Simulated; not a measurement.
# 1T-SnSSe 3 layers: how its atoms lie

1T-SnSSe 3 layers; a = 3.751 Å in the plane. This is the relaxed structure, by PBE with D3(BJ) dispersion.

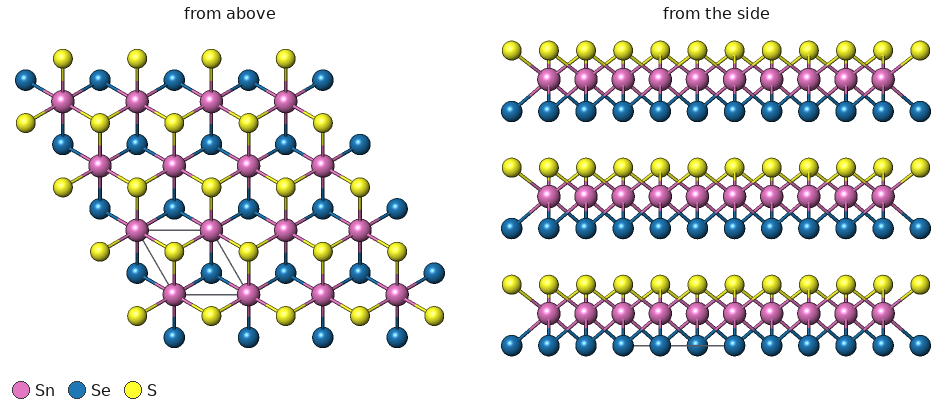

Three layers lie on one another. The gap between them, from the highest nuclei of one to the lowest of the next, measures 2.84 Å, and no bonds cross it. The closest atoms on its two sides are 3.57 Å apart. Each Sn has three Se and three S neighbours, 2.61–2.70 Å away, at the corners of an octahedron. Seen from above, the upper and lower neighbours of Sn show at different places, turned by about 60°, which tells the octahedron from a prism.

The run (cell relaxation, PBE-D3(BJ), SnSeS, 9 atoms, k-mesh 12×12×1, cutoff 420 eV) took 12 min on 4 threads of Intel Xeon at 2.50GHz (Skylake/Cascade Lake), shared host.
